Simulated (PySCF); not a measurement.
NMR shielding calculation of C4H8OSSi

System: C4H8OSSi.
Method: GIAO PBE0/pcSseg-1 NMR shielding, non-relativistic, gas phase (PySCF 2.14.0).

The geometry comes from this level: GFN2-xTB. Figures and captions count atoms from 1; the log counts them from 0 in places.

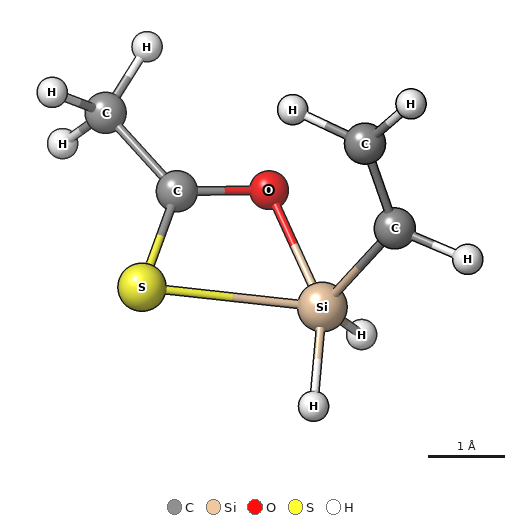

The structure as given in the input (ball-and-stick view, seen at a tilt).

## Input file
```
{"job": {"kind": "nmr", "xc": "PBE0", "basis": "pcSseg-1", "pop": false}, "charge": 0, "multiplicity": 1}
C      2.107188     0.835367     0.363027
C      2.098587    -0.442133     0.018311
Si     0.599963    -1.567946    -0.144751
O     -0.483458    -0.183771    -0.933368
C     -1.312754     0.083529    -0.023419
C     -2.363726     1.119761    -0.207945
S     -1.154846    -0.823589     1.364577
H      1.197862     1.376133     0.575808
H      3.019252     1.405659     0.451200
H      3.040829    -0.936037    -0.174910
H      0.284570    -2.316576    -1.360805
H      0.876490    -2.645430     0.834581
H     -3.307963     0.628248    -0.445489
H     -2.097383     1.783145    -1.028201
H     -2.504613     1.683641     0.711383
```

The first line tells a small driver script what to run in PySCF; the rest is the geometry in Å.

Command:
```bash
OMP_NUM_THREADS=1 python <driver script> task.json out
```

## What the program printed
```
coarse grid: 13640 points
cycle   1  E = -919.3828016409  dE =  9.327e-01  |g| = 7.225e-01  |ddm| = 3.598e+00
cycle   2  E = -919.1417280057  dE =  2.411e-01  |g| = 1.348e+00  |ddm| = 1.465e+00
cycle   3  E = -919.4768599298  dE = -3.351e-01  |g| = 2.238e-01  |ddm| = 1.109e+00
cycle   4  E = -919.4883377891  dE = -1.148e-02  |g| = 6.779e-02  |ddm| = 2.956e-01
cycle   5  E = -919.4893014659  dE = -9.637e-04  |g| = 2.756e-02  |ddm| = 9.106e-02
cycle   6  E = -919.4894953511  dE = -1.939e-04  |g| = 4.560e-03  |ddm| = 3.223e-02
cycle   7  E = -919.4895014337  dE = -6.083e-06  |g| = 1.295e-03  |ddm| = 7.539e-03
final grid: 122688 points
cycle   8  E = -919.5435307136  dE = -1.921e-05  |g| = 1.225e-02  |ddm| = 2.550e-02
cycle   9  E = -919.5434900052  dE =  4.071e-05  |g| = 1.907e-02  |ddm| = 2.225e-02
cycle  10  E = -919.5435598883  dE = -6.988e-05  |g| = 2.867e-03  |ddm| = 1.400e-02
cycle  11  E = -919.5435617003  dE = -1.812e-06  |g| = 4.502e-04  |ddm| = 2.945e-03
cycle  12  E = -919.5435617482  dE = -4.798e-08  |g| = 1.846e-04  |ddm| = 7.032e-04
cycle  13  E = -919.5435617567  dE = -8.450e-09  |g| = 2.858e-05  |ddm| = 1.958e-04
cycle  14  E = -919.5435617568  dE = -1.467e-10  |g| = 1.538e-05  |ddm| = 3.366e-05
```

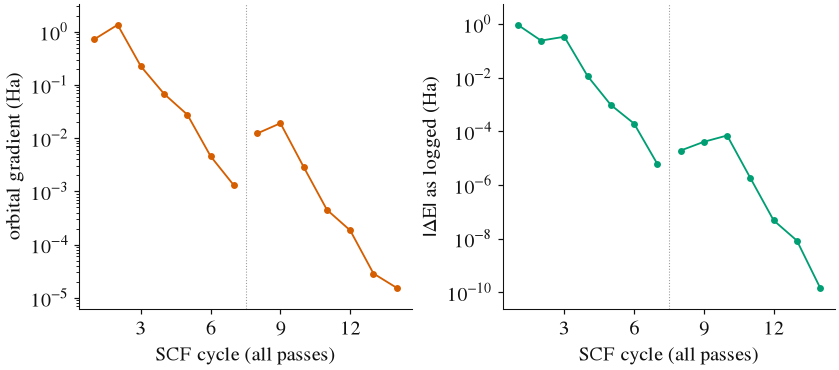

Convergence of the self-consistent field: orbital gradient and size of the energy change against the SCF cycle. The dotted line marks the change from a coarse to the final integration grid. The first 7 cycles use a coarse grid, the final grid takes over at cycle 8, and the field converges after 14 cycles in all.

```
converged SCF energy = -919.5435617568

GIAO shielding tensors (ppm)
atom      isotropic    diamagn.    paramagn.     s11        s22        s33       span
  0 C       46.805     255.232    -208.427    -80.693     50.602    170.506    251.200
  1 C       48.521     260.171    -211.650    -69.760     41.791    173.531    243.291
  2 Si     427.710     875.794    -448.083    289.904    454.815    538.412    248.508
  3 O     -176.891     408.550    -585.441   -427.016   -135.737     32.079    459.095
  4 C      -43.861     259.894    -303.755   -182.083    -67.822    118.321    300.403
  5 C      157.768     249.131     -91.363    135.747    145.484    192.073     56.325
  6 S      218.317    1060.155    -841.838    -12.861    180.817    486.996    499.858
  7 H       25.665      34.579      -8.914     22.941     24.305     29.748      6.807
  8 H       25.247      28.655      -3.408     22.608     24.503     28.630      6.022
  9 H       25.256      28.576      -3.320     23.974     24.923     26.870      2.895
 10 H       26.322      28.679      -2.357     22.824     25.122     31.020      8.196
 11 H       26.008      27.948      -1.940     22.268     24.713     31.044      8.776
 12 H       28.850      27.072       1.777     25.596     27.141     33.813      8.217
 13 H       29.198      29.436      -0.237     25.170     27.759     34.666      9.496
 14 H       28.712      28.900      -0.188     24.950     28.530     32.658      7.708
```

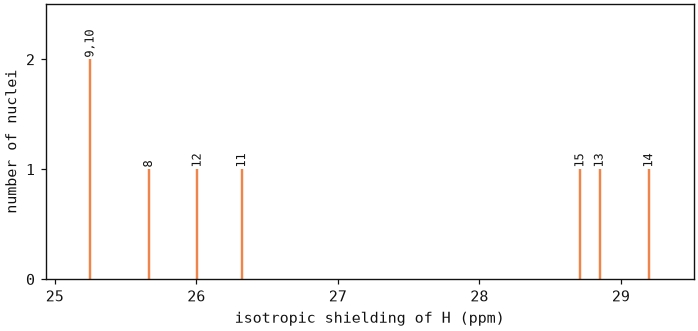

Isotropic shieldings of the hydrogen nuclei in this fixed geometry, labelled by atom number; shielding grows to the right, so chemical shift grows to the left. The least shielded is H9 (25.2 ppm), the most shielded H14 (29.2 ppm).

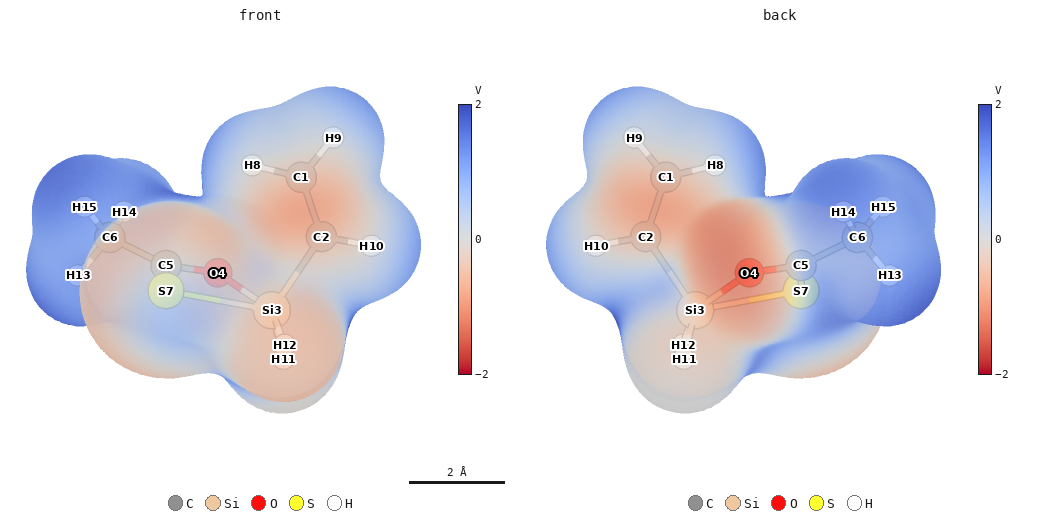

The electrostatic potential painted on the density surface at 0.004 e/bohr³, seen at a tilt and from behind; the colour scale runs from red (negative) to blue (positive).

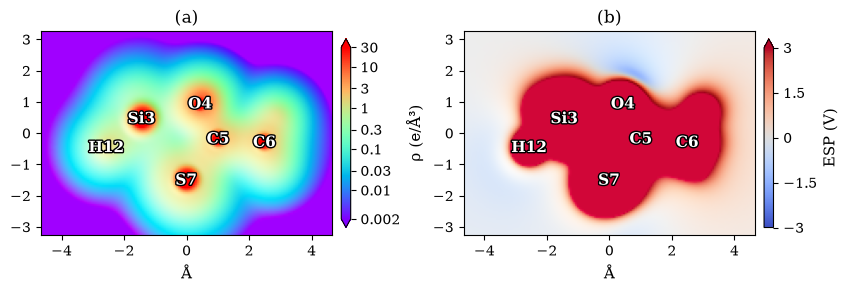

(a) total electron density; (b) molecular electrostatic potential on the plane of atoms O4, C5 and S7. Atoms in the plane: Si, O, C, S and H. C–O (1.26 Å): ρ is about 2.9 e/Å³ halfway. C–S (1.67 Å): ρ at the midpoint is about 1.6 e/Å³. Si–O (1.93 Å): ρ is about 0.63 e/Å³ halfway. Si–S (2.43 Å): ρ at the midpoint is about 0.49 e/Å³, with its minimum of 0.39 e/Å³ about 0.9 Å from Si.

## Key numbers

```csv
quantity,value
outcome,converged
total energy,−919.543562 hartree
HOMO,−7.34 eV
LUMO,−1.48 eV
dipole moment,2.47 D
"isotropic shielding, C",−43.9 to 157.8 ppm
"isotropic shielding, Si",427.7 ppm
"isotropic shielding, O",−176.9 ppm
"isotropic shielding, S",218.3 ppm
"isotropic shielding, H",25.2 to 29.2 ppm
hardware,"1 CPU thread, shared host"
wall time,41 s
peak memory,0.82 GiB
```

Hardware used: one thread of Arm Neoverse N1. The machine was shared with other jobs.
